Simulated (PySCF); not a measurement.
**C₅H₇NO₃: a tour of settings**

Which settings matter for C₅H₇NO₃ (`COC(=O)[C@H](C#N)OC`), and how do bad ones show?

The runs use PySCF 2.14.0, with density-fitted response routines of our own; the level of theory stands in each step. All values are computed, except where a source is named. Atoms are numbered from 0 throughout.

### Step 1. Starting geometry

16 atoms, charge 0, multiplicity 1; geometry from: GFN2-xTB.

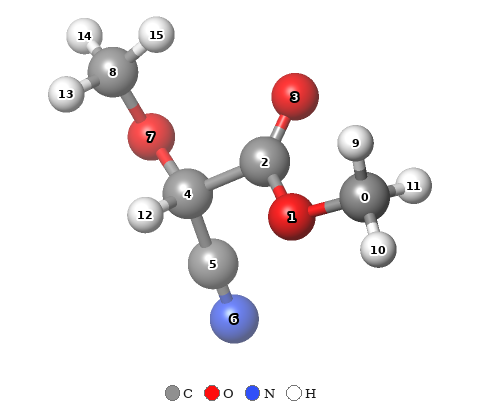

As it starts; carbon grey, oxygen red, nitrogen blue, hydrogen white, atoms numbered.

### Step 2. Spin-spin couplings: PBE0/pcSseg-1

The job: settings as JSON, then the geometry in Å.

```
{"job": {"kind": "j", "xc": "PBE0", "basis": "pcSseg-1"}, "charge": 0, "multiplicity": 1}
C      2.651393     0.814769     0.296098
O      1.523637    -0.016010     0.561512
C      0.469216     0.152081    -0.231580
O      0.383332     0.961534    -1.108443
C     -0.636499    -0.859136     0.153127
C     -0.099024    -2.181474    -0.121467
N      0.347593    -3.208717    -0.339322
O     -1.828244    -0.685921    -0.561308
C     -2.551571     0.473291    -0.212056
H      2.385773     1.865143     0.429267
H      3.416255     0.517629     1.008134
H      2.997667     0.661880    -0.727233
H     -0.798795    -0.777451     1.244719
H     -2.797836     0.478166     0.857305
H     -3.468154     0.429198    -0.795891
H     -2.002342     1.383961    -0.464273
```

With the program's defaults for keys left out, this is: PBE0/pcSseg-1 indirect spin-spin coupling, non-relativistic, gas phase.

On the command line:

```sh
$ OMP_NUM_THREADS=1 python probes_run.py task.json out
```

One launch serves the whole session: the jobs run in the order shown.

Output:

```text
coarse grid: 14096 points
cycle   1  E = -474.2396546341  dE =  1.536e+00  |g| = 1.078e+00  |ddm| = 3.612e+00
cycle   2  E = -473.5272210497  dE =  7.124e-01  |g| = 2.221e+00  |ddm| = 2.381e+00
cycle   3  E = -474.4425666360  dE = -9.153e-01  |g| = 3.118e-01  |ddm| = 1.784e+00
cycle   4  E = -474.4578287455  dE = -1.526e-02  |g| = 1.345e-01  |ddm| = 2.676e-01
cycle   5  E = -474.4610167458  dE = -3.188e-03  |g| = 2.313e-02  |ddm| = 8.752e-02
cycle   6  E = -474.4610860848  dE = -6.934e-05  |g| = 1.511e-02  |ddm| = 2.450e-02
cycle   7  E = -474.4611298035  dE = -4.372e-05  |g| = 3.204e-03  |ddm| = 1.062e-02
cycle   8  E = -474.4611318497  dE = -2.046e-06  |g| = 4.773e-04  |ddm| = 2.553e-03
final grid: 138264 points
cycle   9  E = -474.5461257835  dE = -2.361e-05  |g| = 1.547e-02  |ddm| = 2.797e-02
cycle  10  E = -474.5460713318  dE =  5.445e-05  |g| = 2.362e-02  |ddm| = 2.261e-02
cycle  11  E = -474.5461669569  dE = -9.563e-05  |g| = 2.750e-03  |ddm| = 1.453e-02
cycle  12  E = -474.5461683168  dE = -1.360e-06  |g| = 6.183e-04  |ddm| = 1.887e-03
cycle  13  E = -474.5461683861  dE = -6.925e-08  |g| = 1.648e-04  |ddm| = 4.976e-04
cycle  14  E = -474.5461683899  dE = -3.833e-09  |g| = 1.027e-04  |ddm| = 1.643e-04
cycle  15  E = -474.5461683919  dE = -2.032e-09  |g| = 2.606e-05  |ddm| = 7.957e-05
cycle  16  E = -474.5461683921  dE = -1.438e-10  |g| = 4.965e-06  |ddm| = 2.107e-05
converged SCF energy = -474.5461683921

Indirect spin-spin couplings (Hz)
  i      j    bonds     total        FC       PSO       DSO        SD
  0 C    9 H    1    152.586   151.523     0.276     0.787         -
  0 C   10 H    1    152.541   151.520     0.295     0.726         -
  0 C   11 H    1    153.376   152.338     0.247     0.790         -
  0 C   12 H    4     -0.340    -0.289     0.220    -0.271         -
  1 O    9 H    2     -0.990    -0.406    -0.672     0.088         -
  1 O   10 H    2    -11.660   -11.077    -0.609     0.026         -
  1 O   11 H    2     -0.958    -0.377    -0.667     0.086         -
  1 O   12 H    3      0.783     0.798     0.136    -0.151         -
  1 O   14 H    5     -0.244    -0.276    -0.135     0.167         -
  1 O   15 H    5     -0.344    -0.375    -0.028     0.059         -
  2 C    9 H    3      1.347     1.627    -0.301     0.021         -
  2 C   10 H    3      7.593     7.732     0.386    -0.525         -
  2 C   11 H    3      1.670     1.932    -0.317     0.055         -
  2 C   12 H    2     -4.852    -4.983    -0.220     0.352         -
  2 C   13 H    4      0.811     0.810    -0.034     0.035         -
  2 C   14 H    4     -0.438    -0.350     0.159    -0.247         -
  2 C   15 H    4      0.761     0.792    -0.411     0.380         -
  3 O    9 H    4     -0.299    -0.530     0.322    -0.091         -
  3 O   10 H    4     -0.172    -0.392    -0.029     0.249         -
  3 O   11 H    4     -0.269    -0.485     0.315    -0.100         -
  3 O   12 H    3     -1.184    -1.334    -0.084     0.234         -
  4 C    9 H    4     -0.446    -0.401     0.168    -0.213         -
  4 C   10 H    4     -0.267    -0.241     0.222    -0.247         -
  4 C   11 H    4     -0.434    -0.394     0.169    -0.210         -
  4 C   12 H    1    165.326   164.004    -0.074     1.396         -
  4 C   13 H    3      2.584     2.573    -0.114     0.125         -
  4 C   14 H    3     11.486    11.576     0.428    -0.518         -
  4 C   15 H    3      1.112     1.163    -0.121     0.069         -
  5 C    9 H    5      0.262     0.285     0.208    -0.232         -
  5 C   11 H    5      0.276     0.286     0.022    -0.031         -
  5 C   12 H    2    -12.145   -12.170    -0.150     0.175         -
  5 C   13 H    4     -0.264    -0.268     0.164    -0.160         -
  5 C   14 H    4      0.252     0.262     0.253    -0.263         -
  5 C   15 H    4     -0.562    -0.555     0.240    -0.246         -
  6 N   12 H    3     -2.420    -2.181    -0.412     0.173         -
  7 O   12 H    2     -2.929    -2.421    -0.571     0.063         -
  7 O   13 H    2     -2.021    -1.519    -0.619     0.117         -
  7 O   14 H    2    -12.122   -11.380    -0.778     0.037         -
  7 O   15 H    2     -2.302    -1.870    -0.529     0.097         -
  8 C   12 H    3      2.688     2.635    -0.029     0.082         -
  8 C   13 H    1    143.789   142.539     0.435     0.815         -
  8 C   14 H    1    150.766   149.690     0.315     0.761         -
  8 C   15 H    1    151.235   150.126     0.260     0.849         -
  9 H   10 H    2    -11.368   -11.100     2.420    -2.687         -
  9 H   11 H    2    -12.423   -12.255     2.160    -2.328         -
  9 H   12 H    5      0.237     0.345     0.496    -0.605         -
 10 H   11 H    2    -11.738   -11.474     2.401    -2.664         -
 10 H   14 H    7     -0.165    -0.003     0.789    -0.951         -
 11 H   14 H    7     -0.152    -0.004     0.687    -0.835         -
 12 H   13 H    4      0.900     0.567    -1.620     1.954         -
 12 H   14 H    4     -0.655    -0.385     1.390    -1.660         -
 12 H   15 H    4      0.706     0.779     0.255    -0.329         -
 13 H   14 H    2    -12.819   -12.575     2.274    -2.518         -
 13 H   15 H    2     -8.246    -8.093     2.096    -2.249         -
 14 H   15 H    2    -12.938   -12.733     2.203    -2.408         -
```

It took 30 s on 1 thread of Arm Neoverse V2, shared host; peak memory 0.88 GiB.

This basis has no tight s functions, so the Fermi-contact terms are rough.

A choice of the couplings up to four bonds, sorted by the number of bonds, with means over like pairs; isotopes 13C, 1H, 15N, 17O:

| pair | bonds | J (Hz) | Fermi contact (Hz) | dihedral (°) |
| --- | --- | --- | --- | --- |
| C4–H12 | 1 | 165.3 | 164.0 | – |
| C0–H9 | 1 | 152.8 | 151.8 | – |
| C8–H13 | 1 | 148.6 | 147.5 | – |
| C5–H12 | 2 | -12.1 | -12.2 | – |
| H9–H10 | 2 | -11.8 | -11.6 | – |
| H13–H14 | 2 | -11.3 | -11.1 | – |
| O7–H13 | 2 | -5.5 | -4.9 | – |
| C2–H12 | 2 | -4.9 | -5.0 | – |
| O1–H9 | 2 | -4.5 | -4.0 | – |
| O7–H12 | 2 | -2.9 | -2.4 | – |
| C4–H13 | 3 | 5.1 | 5.1 | – |
| C2–H9 | 3 | 3.5 | 3.8 | – |
| C8–H12 | 3 | 2.7 | 2.6 | 51 |
| N6–H12 | 3 | -2.4 | -2.2 | – |
| O3–H12 | 3 | -1.2 | -1.3 | -129 |

Means hide unlike values in this fixed geometry: O7–H13 from -12.1 to -2.0 Hz; O1–H9 from -11.7 to -1.0 Hz; C4–H13 from 1.1 to 11.5 Hz. They hold only if the pairs exchange fast.

The spin-dipole term was not solved, so all couplings lack that part.

The response was solved for the nuclei of H alone, so couplings that need other nuclei can be missing.

Quadrupole couplings from the field gradients of the same density:

| atom | isotope | eQq/h (MHz) | η |
| --- | --- | --- | --- |
| O7 | 17O | -12.7 | 0.97 |
| O1 | 17O | -10.3 | 0.37 |
| O3 | 17O | 9.594 | 0.24 |
| N6 | 14N | -4.811 | 0.12 |

### Step 3. Nuclear shieldings: B97-D/pcSseg-1

Settings changed since step 2:

```diff
@@ -1,2 +1,2 @@
-{"job": {"kind": "j", "xc": "PBE0", "basis": "pcSseg-1"}, "charge": 0, "multiplicity": 1}
+{"job": {"kind": "nmr", "xc": "B97-D", "basis": "pcSseg-1", "pop": true, "scf": {"guess": "huckel"}}, "charge": 0, "multiplicity": 1}
 C      2.651393     0.814769     0.296098
```

Level: GIAO B97-D/pcSseg-1 NMR shielding, non-relativistic, gas phase.

Output:

```text
final grid: 138264 points
cycle   1  E = -454.9341466443  dE =  1.494e+01  |g| = 8.861e+00  |ddm| = 1.041e+01
cycle   2  E = -423.3245573290  dE =  3.161e+01  |g| = 1.109e+01  |ddm| = 3.581e+01
cycle   3  E = -457.7249356374  dE = -3.440e+01  |g| = 5.975e+00  |ddm| = 3.605e+01
cycle   4  E = -419.4806885932  dE =  3.824e+01  |g| = 1.101e+01  |ddm| = 5.902e+01
cycle   5  E = -466.8299638965  dE = -4.735e+01  |g| = 4.751e+00  |ddm| = 5.868e+01
cycle   6  E = -473.9786995894  dE = -7.149e+00  |g| = 1.860e+00  |ddm| = 3.641e+00
cycle   7  E = -473.4419101912  dE =  5.368e-01  |g| = 2.481e+00  |ddm| = 3.180e+00
cycle   8  E = -474.6849616724  dE = -1.243e+00  |g| = 5.983e-01  |ddm| = 2.290e+00
cycle   9  E = -474.7547261439  dE = -6.976e-02  |g| = 2.002e-01  |ddm| = 4.609e-01
cycle  10  E = -474.7544088399  dE =  3.173e-04  |g| = 2.090e-01  |ddm| = 2.814e-01
cycle  11  E = -474.7622307968  dE = -7.822e-03  |g| = 3.838e-02  |ddm| = 1.476e-01
cycle  12  E = -474.7625843936  dE = -3.536e-04  |g| = 1.036e-02  |ddm| = 4.224e-02
cycle  13  E = -474.7626047253  dE = -2.033e-05  |g| = 4.240e-03  |ddm| = 9.402e-03
cycle  14  E = -474.7626085080  dE = -3.783e-06  |g| = 1.121e-03  |ddm| = 4.024e-03
cycle  15  E = -474.7626087260  dE = -2.180e-07  |g| = 4.498e-04  |ddm| = 1.178e-03
cycle  16  E = -474.7626087621  dE = -3.613e-08  |g| = 1.653e-04  |ddm| = 4.822e-04
cycle  17  E = -474.7626087661  dE = -3.992e-09  |g| = 8.692e-05  |ddm| = 1.697e-04
cycle  18  E = -474.7626087675  dE = -1.332e-09  |g| = 2.642e-05  |ddm| = 8.274e-05
cycle  19  E = -474.7626087676  dE = -1.663e-10  |g| = 6.113e-06  |ddm| = 2.609e-05
converged SCF energy = -474.7626087676

GIAO shielding tensors (ppm)
atom      isotropic    diamagn.    paramagn.     s11        s22        s33       span
  0 C      126.039     243.148    -117.109     94.947    109.866    173.304     78.357
  1 O      136.356     402.789    -266.433    -41.343    221.601    228.812    270.155
  2 C       16.055     256.612    -240.557    -75.941     57.646     66.459    142.400
  3 O      -87.454     403.909    -491.362   -345.349   -224.730    307.718    653.067
  4 C      111.497     247.408    -135.911     85.083     93.371    156.038     70.955
  5 C       69.649     260.418    -190.769    -44.492    -35.257    288.696    333.188
  6 N      -29.213     340.483    -369.696   -191.768   -176.035    280.162    471.930
  7 O      288.944     391.073    -102.130    261.199    279.374    326.258     65.060
  8 C      121.155     244.660    -123.505     87.535     97.277    178.653     91.118
  9 H       27.785      29.199      -1.414     24.182     25.669     33.504      9.323
 10 H       27.942      27.999      -0.057     24.413     26.470     32.942      8.528
 11 H       27.682      28.806      -1.124     24.083     25.599     33.363      9.280
 12 H       27.354      30.564      -3.210     25.028     27.068     29.966      4.938
 13 H       28.716      28.806      -0.089     25.140     26.295     34.713      9.573
 14 H       27.843      27.314       0.529     24.217     25.196     34.117      9.901
 15 H       27.656      30.872      -3.216     22.916     27.288     32.765      9.849
```

It took 46 s on 1 thread of Arm Neoverse V2, shared host; peak memory 0.72 GiB.

Shifts follow as δ = σ(reference) − σ, with reference shieldings (ppm) from runs at the same level and on the same kind of geometry: 1H TMS 31.85, 13C TMS 181.8, 15N NH3 263.2, 17O H2O 332.1. The references are single molecules in the gas phase, so shifts against H2O, NH3, PH3, H3PO4 or CFCl3 are not on the usual liquid scales and can be off by tens of ppm. Atoms listed in one row are averaged.

| atoms | environment | σ (ppm) | δ (ppm) |
| --- | --- | --- | --- |
| C2 | ester carbonyl carbon | 16.1 | 165.7 |
| C5 | nitrile carbon | 69.6 | 112.1 |
| C4 | sp3 CH bonded to O, α to a carbonyl | 111.5 | 70.3 |
| C8 | methyl carbon bonded to O | 121.2 | 60.6 |
| C0 | methyl carbon bonded to O | 126.0 | 55.7 |
| H12 | hydrogen on an sp3 CH bonded to O, α to a carbonyl | 27.35 | 4.50 |
| H9, H10, H11 | hydrogen on a methyl carbon bonded to O | 27.80 | 4.05 |
| H13, H14, H15 | hydrogen on a methyl carbon bonded to O | 28.07 | 3.78 |
| O3 | ester carbonyl oxygen | -87.5 | 419.6 |
| O1 | ester alkoxy oxygen | 136.4 | 195.8 |
| O7 | ether oxygen | 288.9 | 43.2 |
| N6 | nitrile nitrogen | -29.2 | 292.4 |

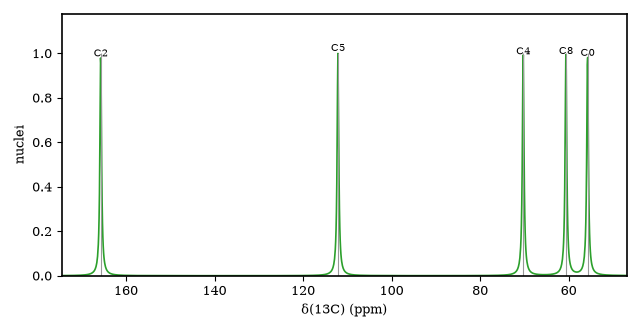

13C lines at the computed shifts, without couplings. Lines are broadened to a width of 0.44 ppm (Lorentzian).

Charges from the same density, by scheme (e):

| atoms | Mulliken | IAO | Hirshfeld | ESP fit |
| --- | --- | --- | --- | --- |
| C0 | 0.04 | -0.20 | -0.01 | -0.08 |
| O1 | -0.43 | -0.32 | -0.09 | -0.39 |
| C2 | 0.44 | 0.49 | 0.20 | 0.78 |
| O3 | -0.36 | -0.42 | -0.22 | -0.49 |
| C4 | 0.14 | 0.02 | 0.06 | -0.12 |
| C5 | 0.11 | 0.15 | 0.08 | 0.38 |
| N6 | -0.21 | -0.22 | -0.20 | -0.43 |
| O7 | -0.47 | -0.36 | -0.12 | -0.26 |
| C8 | 0.04 | -0.20 | -0.02 | -0.12 |

IAO charges:

C0 -0.20; O1 -0.32; C2 0.49; O3 -0.42; C4 0.02; C5 0.15; N6 -0.22; O7 -0.36; C8 -0.20; H9 0.15; H10 0.17; H11 0.15; H12 0.16; H13 0.12; H14 0.17; H15 0.14

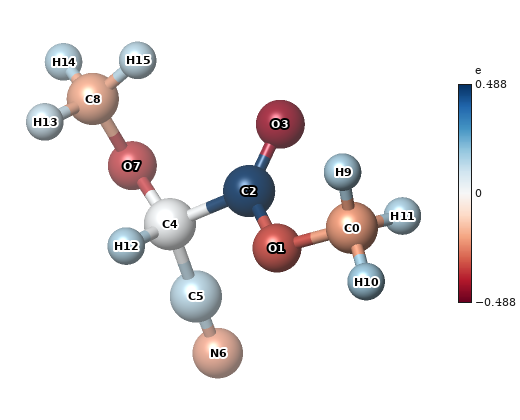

IAO charges, as colours on the atoms.

Mayer bond orders: C0–O1 0.87, O1–C2 1.12, C2–O3 1.97, C2–C4 0.87, C4–C5 0.98, C5–N6 3.06, C4–O7 0.98, O7–C8 0.93.

(Part 1 of 2 ends here.)
